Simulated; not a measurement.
# Run report: AlAg$_{3}$SnSe$_{5}$, geometry relaxation (part 1 of 3)

The run: geometry relaxation of AlAg$_{3}$SnSe$_{5}$ (20 atoms in the cell). Method and program: DFT PBE, scalar-relativistic, plane waves, PAW, no spin polarisation.

The structure was built on a prototype by a generator; it need not be a known phase. It belongs to a series of runs on one base structure; here: elements placed on the zinc blende lattice with like neighbours, relaxed further on a centred mesh. Figures and captions count atoms from 1; the log counts them from 0 in places.

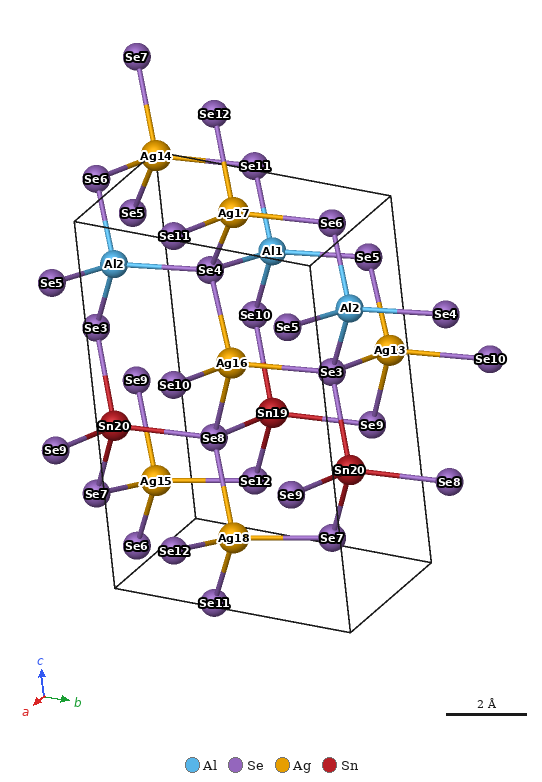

*The starting structure (ball-and-stick view of the cell of the calculation, seen slightly off an axis; bonded neighbours outside the cell are drawn too; atoms are numbered from 1 in the order of the input). An atom can appear more than once, as a periodic image.*

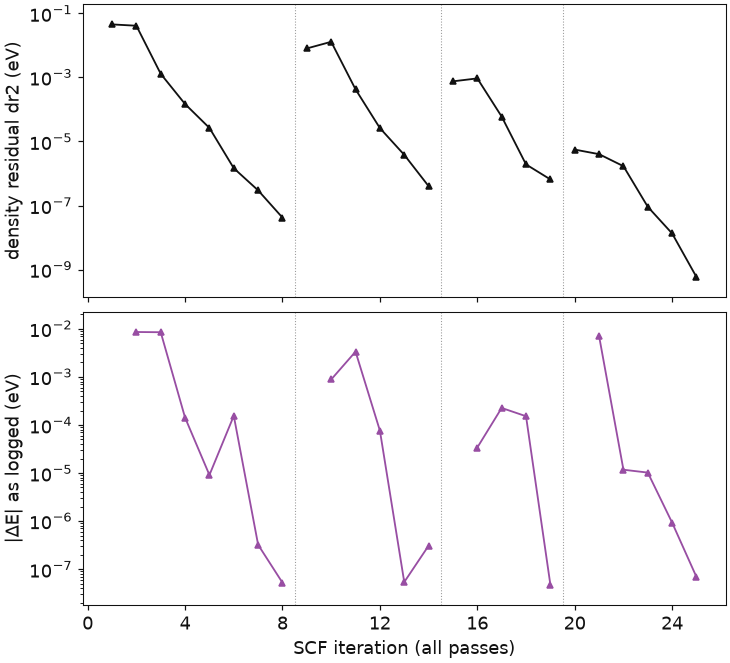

*Convergence of the self-consistent field: density residual dr2 and size of the energy change against the SCF iteration. The dotted lines part the SCF passes of the relaxation: geometry steps, rejected trials and re-solves on a re-selected basis.*

The passes take 8, 6, 5 and 6 iterations.

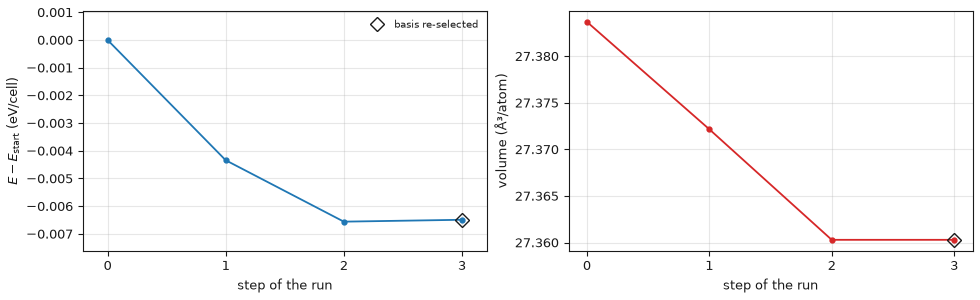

*Progress of the relaxation, step by step (the first geometry is step 0 here and step 1 in the log).*

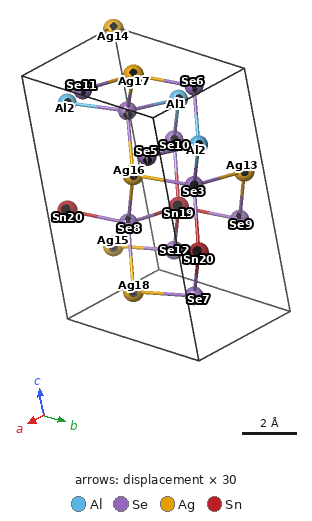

*The starting structure with the displacements (without the part carried along by the change of the cell) as black arrows, magnified 30 times (ball-and-stick view of the cell of the calculation, seen slightly off an axis).*

Sn19 moves most relative to the cell: 0.022 Å. By element the largest moves are Sn 0.022 Å, Se 0.016 Å, Ag 0.015 Å, Al 0.011 Å. The drawn cell changes as follows: a 7.517 → 7.516 Å (0.0 %), b 7.516 → 7.515 Å (0.0 %), c 11.112 → 11.137 Å (+0.2 %), α 82.7° → 82.6°, γ 68.0° → 67.6°; the volume changes by −0.1 %. Among the contacts that change: Se8–Ag18 2.741 → 2.759 Å, Se10–Ag13 2.706 → 2.698 Å, Al1–Se5 2.506 → 2.498 Å, Se12–Sn19 2.553 → 2.546 Å. The space group stays Cm (No. 8). Over 2 geometry steps the energy falls by 6.6 meV per cell of the calculation. The largest force component goes from 0.1 to 0.014 eV/Å. The pressure goes from −0.04 to 0.01 GPa. A last SCF at the same geometry on a re-selected plane-wave basis shifts the energy by +0.1 meV per cell of the calculation. (Atoms are counted from 1 in the order of the input.)

The input that produced these results follows, with the program's output.

### Input
```yaml
crystal:
  lattice:
    - [2.9748086931, 2.9705307098, 6.2313117055]
    - [-2.9697612956, -2.9747481798, 6.2308967417]
    - [8.87927951, -5.9074959345, 3.1214463949]
  atoms:
    - { symbol: Al, position: [0.0930636432, 0.4956056473, 0.8056916586] }
    - { symbol: Al, position: [0.5929901604, 0.9956603184, 0.8057262011] }
    - { symbol: Se, position: [0.5721352044, 0.8800027977, 0.6144098498] }
    - { symbol: Se, position: [0.4520503758, 0.3550316844, 0.8061575622] }
    - { symbol: Se, position: [0.9520432218, 0.8551020251, 0.8060090952] }
    - { symbol: Se, position: [0.3882734787, 0.8811806748, 0.9853347688] }
    - { symbol: Se, position: [0.7807887257, 0.8819248919, 0.2023811655] }
    - { symbol: Se, position: [0.6808751085, 0.3790734577, 0.3958978131] }
    - { symbol: Se, position: [0.1805724544, 0.8791445587, 0.3959776812] }
    - { symbol: Se, position: [0.0722555356, 0.3799945271, 0.6144166767] }
    - { symbol: Se, position: [0.8883120156, 0.3811028847, 0.9851935876] }
    - { symbol: Se, position: [0.280616275, 0.3817668673, 0.2025773248] }
    - { symbol: Ag, position: [0.1855084753, 0.9932934599, 0.613675595] }
    - { symbol: Ag, position: [0.0102597366, 0.0063095499, 0.9917962456] }
    - { symbol: Ag, position: [0.4163862429, 0.0071591516, 0.1833114996] }
    - { symbol: Ag, position: [0.6857239705, 0.4930541639, 0.6137302585] }
    - { symbol: Ag, position: [0.5099471464, 0.5065571074, 0.9921419862] }
    - { symbol: Ag, position: [0.9162847683, 0.5073024978, 0.1830697818] }
    - { symbol: Sn, position: [0.2952938921, 0.4974753803, 0.4040677967] }
    - { symbol: Sn, position: [0.7949730262, 0.9975624423, 0.4040176468] }
  symmetry: { detect: false }
basis:
  ecutwfc: 420
kpoints:
  mp_grid: { grid: [3, 3, 2] }
hamiltonian:
  xc: pbe
scf:
  occupations: { method: gaussian, width: 0.1 }
  lower_state_search: "off"
output:
  forces: true
  stress: true
  eigenvalues: true
relax:
  adjacent_minimum: "off"
  f_tol: 0.04
  max_steps: 25
  cell: { stress_tol: 0.3 }
```

Launch command:
```bash
dft run input.yaml --threads 4 --pin off --max-ram 9216MiB --backend cpu --events-out ev --progress --plain --runs-dir out
```

### Output
```
Engine: dft, x86_64-unknown-linux-gnu
Pseudopotentials: kind: paw
Pseudopotential: Al, paw, valence charge 3, recommended cutoff 420 eV (normal), Al.paw
Pseudopotential: Se, paw, valence charge 16, recommended cutoff 420 eV (normal), Se.paw
Pseudopotential: Ag, paw, valence charge 19, recommended cutoff 420 eV (normal), Ag.paw
Pseudopotential: Sn, paw, valence charge 14, recommended cutoff 420 eV (normal), Sn.paw
Functional definition: PBE
  parameter kappa = 0.804
  parameter beta = 0.06672455060314922
  exchange = pbe_x(kappa = kappa, mu = beta*pi^2/3)
  correlation = pbe_c(beta = beta)
Crystal: 20 atoms, lattice volume = 547.674 Å³
Basis set: ecut = 420 eV, 10709 PW (Γ), exchange–correlation on 108×108×150 points (8 copies of the dense FFT grid, shifted against one another)
Bands: 185, of which v1, the nominal top of the filled ones, is band 154 counted from 1 (153 counted from 0)
Symmetry: 1 space group operations
k-points: 10 of 18 (time reversal used)
Non-local potential: Al, projectors of the file, l = 0: 2, l = 1: 2, l = 2: 1
Non-local potential: Se, projectors of the file, l = 0: 2, l = 1: 2, l = 2: 3, l = 3: 1
Non-local potential: Ag, projectors of the file, l = 0: 3, l = 1: 2, l = 2: 2, l = 3: 1
Non-local potential: Sn, projectors of the file, l = 0: 2, l = 1: 2, l = 2: 2, l = 3: 2
PAW form: soft (Blöchl's): semilocal exchange-correlation on the pseudo side does not see the compensation charge
PAW one-centre angular grid: Al, 110 points (default); XC on 64 Gauss nodes
PAW one-centre angular grid: Se, 590 points (default); XC on 64 Gauss nodes
PAW one-centre angular grid: Ag, 590 points (default); XC on 64 Gauss nodes
PAW one-centre angular grid: Sn, 590 points (default); XC on 64 Gauss nodes
Initial density: superposition of atomic densities (neutral atoms: chi_scale 0, normalization atom), corrected by the library's trained network
Initial wavefunctions: pseudopotential atomic-orbital guess
Functional: x = pbe(κ = 0.804, μ = 0.2195149727645171), c = pbe(β = 0.06672455060314922)
SCF iter   1: F=—  HF=-113364.706780 eV  |F-HF|=—  |Δ(HF+E_count)|=         —  Δρ=1.77e-3  dr2=4.50e-2  ethr=1.77e-3  ⟨swp⟩=6.0  Hψ=6588  notcnv=0  defer=10
preconditioner: auto → LDOS  [insulator: Δε(μ)=0.153 eV  Ē_g=8.961 eV  σ=0.100 eV  W_gap=0.56  n_scr=136 (ndim 8)  ℏωp=18.8 eV  f_vac=0.151  D(μ)=2.11/eV (n_scr^D=2)  ε∞_Penn≈5.4  β→1.0]
SCF iter   2: F=—  HF=-113364.715393 eV  |F-HF|=—  |Δ(HF+E_count)|=   8.61e-3  Δρ=1.90e-3  dr2=4.09e-2  ethr=1.46e-5  ⟨swp⟩=2.3  Hψ=3379  notcnv=0  defer=68
SCF iter   3: F=—  HF=-113364.706873 eV  |F-HF|=—  |Δ(HF+E_count)|=   8.52e-3  Δρ=3.61e-4  dr2=1.29e-3  ethr=1.33e-5  ⟨swp⟩=2.0  Hψ=2230  notcnv=0  defer=68
SCF iter   4: F=—  HF=-113364.706731 eV  |F-HF|=—  |Δ(HF+E_count)|=   1.42e-4  Δρ=1.06e-4  dr2=1.47e-4  ethr=4.18e-7  ⟨swp⟩=2.0  Hψ=2474  notcnv=0  defer=68
SCF iter   5: F=—  HF=-113364.706722 eV  |F-HF|=—  |Δ(HF+E_count)|=   9.09e-6  Δρ=4.55e-5  dr2=2.64e-5  ethr=4.78e-8  ⟨swp⟩=2.0  Hψ=2333  notcnv=0  defer=68
SCF iter   6: F=—  HF=-113364.706877 eV  |F-HF|=—  |Δ(HF+E_count)|=   1.55e-4  Δρ=1.41e-5  dr2=1.46e-6  ethr=8.56e-9  ⟨swp⟩=2.0  Hψ=2266  notcnv=0  defer=64
SCF iter   7: F=—  HF=-113364.706878 eV  |F-HF|=—  |Δ(HF+E_count)|=   3.20e-7  Δρ=5.73e-6  dr2=2.97e-7  ethr=4.73e-10  ⟨swp⟩=2.0  Hψ=2377  notcnv=0  defer=64
SCF iter   8: F=-113364.706878 eV  HF=-113364.706878 eV  |F-HF|=1.51e-8  |Δ(HF+E_count)|=   5.20e-8  Δρ=1.97e-6  dr2=4.19e-8  ethr=3.25e-11  ⟨swp⟩=10.8  Hψ=8559  notcnv=0
SCF 1 converged in 8 iterations: F = -113364.706878 eV  dr2 = 4.19e-8
  greatest PAW one-centre occupation: 1.000 electrons in one spin orbital (limit 2), on the Ag atom at site 14 (counted from 0), in its partial waves of l = 0
relax step   1: F+E_penalty+E_count = -113364.70687755 eV  Δ(F+E_penalty+E_count) = +0.000e0 eV  max|allowed force component| = 1.013e-1 eV/Å  Δτ_max = 0.0000 Å  P = -0.035 GPa  Ω = 547.674 Å³  (8 SCF iters, dr2 threshold 1.00e-7 eV, accepted)
Crystal: 20 atoms, lattice volume = 547.443 Å³
Basis set: ecut = 420 eV, 10693 PW (Γ), exchange–correlation on 108×108×150 points (8 copies of the dense FFT grid, shifted against one another)
Initial density: handed on by an earlier stage of this run
Initial wavefunctions: those handed on with the density
iter 1 solved again at ethr=2.53e-6 eV; its pass at ethr=3.10e-3 eV (dr2=7.80e-3 eV) is discarded
SCF iter   1: F=—  HF=-113364.713620 eV  |F-HF|=—  |Δ(HF+E_count)|=         —  Δρ=1.26e-3  dr2=8.00e-3  ethr=2.53e-6  ⟨swp⟩=3.0  Hψ=8094  notcnv=0
preconditioner: auto → LDOS  [metal: Δε(μ)=0.109 eV  Ē_g=8.948 eV  σ=0.100 eV  W_gap=0.44  n_scr=134 (ndim 8)  ℏωp=18.8 eV  f_vac=0.150  D(μ)=2.41/eV (n_scr^D=2)  β→1.0]
SCF iter   2: F=—  HF=-113364.714505 eV  |F-HF|=—  |Δ(HF+E_count)|=   8.85e-4  Δρ=9.19e-4  dr2=1.29e-2  ethr=2.53e-6  ⟨swp⟩=2.0  Hψ=3292  notcnv=0
SCF iter   3: F=—  HF=-113364.711143 eV  |F-HF|=—  |Δ(HF+E_count)|=   3.36e-3  Δρ=1.39e-4  dr2=4.23e-4  ethr=2.53e-6  ⟨swp⟩=2.0  Hψ=2651  notcnv=0
SCF iter   4: F=—  HF=-113364.711219 eV  |F-HF|=—  |Δ(HF+E_count)|=   7.62e-5  Δρ=5.47e-5  dr2=2.61e-5  ethr=1.37e-7  ⟨swp⟩=2.0  Hψ=2421  notcnv=0
SCF iter   5: F=—  HF=-113364.711219 eV  |F-HF|=—  |Δ(HF+E_count)|=   5.37e-8  Δρ=1.95e-5  dr2=3.82e-6  ethr=8.48e-9  ⟨swp⟩=2.0  Hψ=2661  notcnv=0
SCF iter   6: F=-113364.711219 eV  HF=-113364.711219 eV  |F-HF|=2.00e-8  |Δ(HF+E_count)|=   3.07e-7  Δρ=7.62e-6  dr2=4.02e-7  ethr=2.08e-10  ⟨swp⟩=6.2  Hψ=7633  notcnv=0
SCF 2 converged in 6 iterations: F = -113364.711219 eV  dr2 = 4.02e-7
relax step   2: F+E_penalty+E_count = -113364.71121926 eV  Δ(F+E_penalty+E_count) = -4.342e-3 eV  max|allowed force component| = 1.036e-1 eV/Å  Δτ_max = 0.0306 Å  P = -0.015 GPa  Ω = 547.443 Å³  energy of the carried Pulay correction = +4.291e-5 eV  (6 SCF iters, dr2 threshold 6.41e-7 eV, accepted)
Crystal: 20 atoms, lattice volume = 547.206 Å³
Basis set: ecut = 420 eV, 10689 PW (Γ), exchange–correlation on 108×108×150 points (8 copies of the dense FFT grid, shifted against one another)
iter 1 solved again at ethr=2.46e-7 eV; its pass at ethr=3.10e-3 eV (dr2=7.59e-4 eV) is discarded
SCF iter   1: F=—  HF=-113364.713476 eV  |F-HF|=—  |Δ(HF+E_count)|=         —  Δρ=3.84e-4  dr2=7.52e-4  ethr=2.46e-7  ⟨swp⟩=3.0  Hψ=7137  notcnv=0
preconditioner: auto → LDOS  [metal: Δε(μ)=0.062 eV  Ē_g=8.955 eV  σ=0.100 eV  W_gap=0.31  n_scr=132 (ndim 8)  ℏωp=18.8 eV  f_vac=0.150  D(μ)=2.65/eV (n_scr^D=4)  β→1.0]
SCF iter   2: F=—  HF=-113364.713510 eV  |F-HF|=—  |Δ(HF+E_count)|=   3.39e-5  Δρ=2.68e-4  dr2=9.29e-4  ethr=2.44e-7  ⟨swp⟩=2.0  Hψ=3134  notcnv=0
SCF iter   3: F=—  HF=-113364.713285 eV  |F-HF|=—  |Δ(HF+E_count)|=   2.26e-4  Δρ=5.39e-5  dr2=5.97e-5  ethr=2.44e-7  ⟨swp⟩=2.0  Hψ=2651  notcnv=0
SCF iter   4: F=—  HF=-113364.713436 eV  |F-HF|=—  |Δ(HF+E_count)|=   1.52e-4  Δρ=1.51e-5  dr2=1.92e-6  ethr=1.94e-8  ⟨swp⟩=2.0  Hψ=2651  notcnv=0
SCF iter   5: F=-113364.713436 eV  HF=-113364.713436 eV  |F-HF|=4.67e-7  |Δ(HF+E_count)|=   4.74e-8  Δρ=6.38e-6  dr2=6.53e-7  ethr=2.18e-10  ⟨swp⟩=6.9  Hψ=7701  notcnv=0
SCF 3 converged in 5 iterations: F = -113364.713436 eV  dr2 = 6.53e-7
relax step   3: F+E_penalty+E_count = -113364.71343579 eV  Δ(F+E_penalty+E_count) = -2.217e-3 eV  max|allowed force component| = 1.384e-2 eV/Å  Δτ_max = 0.0096 Å  P = +0.010 GPa  Ω = 547.206 Å³  energy of the carried Pulay correction = +8.712e-5 eV  (5 SCF iters, dr2 threshold 6.70e-7 eV, accepted)
Initial wavefunctions: pseudopotential atomic-orbital guess (no wavefunctions were taken with the density)
iter 1 solved again at ethr=1.60e-7 eV; its pass at ethr=3.10e-3 eV (dr2=4.91e-4 eV) is discarded
SCF iter   1: F=—  HF=-113364.706297 eV  |F-HF|=—  |Δ(HF+E_count)|=         —  Δρ=1.89e-4  dr2=5.57e-6  ethr=1.60e-7  ⟨swp⟩=3.9  Hψ=11211  notcnv=0
preconditioner: auto → LDOS  [metal: Δε(μ)=0.062 eV  Ē_g=8.955 eV  σ=0.100 eV  W_gap=0.31  n_scr=132 (ndim 8)  ℏωp=18.8 eV  f_vac=0.151  D(μ)=2.67/eV (n_scr^D=4)  β→1.0]
SCF iter   2: F=—  HF=-113364.713369 eV  |F-HF|=—  |Δ(HF+E_count)|=   7.07e-3  Δρ=1.45e-5  dr2=4.01e-6  ethr=1.81e-9  ⟨swp⟩=2.0  Hψ=2652  notcnv=0
SCF iter   3: F=—  HF=-113364.713357 eV  |F-HF|=—  |Δ(HF+E_count)|=   1.17e-5  Δρ=1.19e-5  dr2=1.69e-6  ethr=1.30e-9  ⟨swp⟩=2.0  Hψ=2651  notcnv=0
SCF iter   4: F=—  HF=-113364.713367 eV  |F-HF|=—  |Δ(HF+E_count)|=   1.02e-5  Δρ=3.74e-6  dr2=9.12e-8  ethr=5.48e-10  ⟨swp⟩=2.0  Hψ=2650  notcnv=0
SCF iter   5: F=—  HF=-113364.713368 eV  |F-HF|=—  |Δ(HF+E_count)|=   9.24e-7  Δρ=1.05e-6  dr2=1.34e-8  ethr=2.96e-11  ⟨swp⟩=2.0  Hψ=2651  notcnv=0
SCF iter   6: F=-113364.713368 eV  HF=-113364.713368 eV  |F-HF|=1.54e-9  |Δ(HF+E_count)|=   6.84e-8  Δρ=2.37e-7  dr2=5.85e-10  ethr=2.34e-12  ⟨swp⟩=4.8  Hψ=5945  notcnv=0
SCF 4 converged in 6 iterations: F = -113364.713368 eV  dr2 = 5.85e-10
relax step   4: F+E_penalty+E_count = -113364.71336804 eV  Δ(F+E_penalty+E_count) = +6.775e-5 eV  max|allowed force component| = 1.389e-2 eV/Å  Δτ_max = 0.0000 Å  P = +0.010 GPa  Ω = 547.206 Å³  stress off target by 3.56e-2 GPa  SCF on the basis re-selected at this cell (its energy is not comparable with the rows above)  (6 SCF iters)
basis re-selected at this cell: Δ(F+E_penalty+E_count) = +6.775e-5 eV, ΔP = +0.000 GPa vs the last step (what re-selecting the basis moved, of the pressure what is left beyond the Pulay correction that the steps carried, after the strain that the cell walked since its last selection, with what the two solves' SCF thresholds leave and, on support functions, any second-order correction that the steps lacked; it is no measure of the basis error at this ecutwfc). This SCF's stress stands 3.56e-2 GPa from its target on what of the cell is left free (relax.cell.stress_tol is 3.00e-1 GPa) and its largest allowed force component is 1.39e-2 eV/Å (relax.f_tol is 4.00e-2 eV/Å): within both
SCF converged after 6 iterations
Free energy (F): -113364.713368 eV
Harris-Foulkes:  -113364.713368 eV  (|F-HF|=1.54e-9)
Internal energy: -113364.700022 eV  (E = F + TS)
E sigma→0 (E₀):  -113364.706695 eV
Entropy (-TS):   -0.013346 eV (-0.667 meV/atom)
Fermi energy:    7.566959 eV
--- Per-component energies (eV) ---
  E_band       = -6621.555531
  E_kinetic    = 4762.547386
  E_local      = -49690.641008  (includes V_loc(G=0)·N_el)
  E_nonlocal   = -5508.002778
  E_hartree    = 23731.248027
  E_xc         = -2984.798341
  E_vxc        = -2626.351262  (∫ρ·V_xc dr)
  E_paw        = -51747.982112  (= ΣΔE_a)
  E_vpaw       = -1021.599396  (= ΣTr[D̂ρ^β])
  E_aug_tail   = -0.004088  (compensation charges beyond the density's cutoff)
  E_ewald      = -31927.067107
  E_smearing   = -0.013346  (= −TS)
  E_closure    = -0.000000  (closes the sum)
  Σ components = -113364.713368   (vs F -113364.713368, Δ=0.00e0)
--- Forces (eV/Å), atoms counted from 1 ---
  atom   1  Al     0.00506385    -0.00606031     0.00492747
  atom   2  Al     0.00575650    -0.00593425     0.00453290
  atom   3  Se    -0.00172171     0.00301719    -0.00216344
  atom   4  Se     0.00097672    -0.00039477    -0.00193786
  atom   5  Se     0.00053557     0.00001800    -0.00206875
  atom   6  Se     0.00194904    -0.00104988     0.00975757
  atom   7  Se    -0.00347549     0.00556826     0.00681684
  atom   8  Se     0.00056618    -0.00019093    -0.00725784
  atom   9  Se     0.00085789    -0.00047941    -0.00702447
  atom  10  Se    -0.00174260     0.00314538    -0.00191097
  atom  11  Se     0.00207179    -0.00072528     0.00927180
  atom  12  Se    -0.00422760     0.00586778     0.00635611
  atom  13  Ag    -0.00329817     0.00214990     0.00582919
  atom  14  Ag     0.00626656    -0.00778911    -0.01305688
  atom  15  Ag    -0.01093343     0.00782669    -0.01389237
  atom  16  Ag    -0.00392539     0.00183966     0.00588185
  atom  17  Ag     0.00609099    -0.00643591    -0.01368369
  atom  18  Ag    -0.00993207     0.00751432    -0.01359735
  atom  19  Sn     0.00529283    -0.00421397     0.01159631
  atom  20  Sn     0.00382872    -0.00367294     0.01162396
  max |Σ_I F_I| component: 3.94e-7 eV/Å
--- Stress (GPa, compression-positive) ---
       -0.002122       0.008251       0.004116
        0.008251      -0.003287      -0.000321
        0.004115      -0.000321       0.035184
  P = ⅓ Tr σ = 0.0099 GPa (0.099 kbar)
--- Band table (eV; the first three rows and the last of 10) ---
```

The PBE cell relaxation behind this (20 atoms in its input) needed 36 s of wall time on 4 threads of AMD EPYC 9R45 (Zen 5), with a peak memory of 2.6 GiB. The host was shared, so the time is rough. The program was a development build.
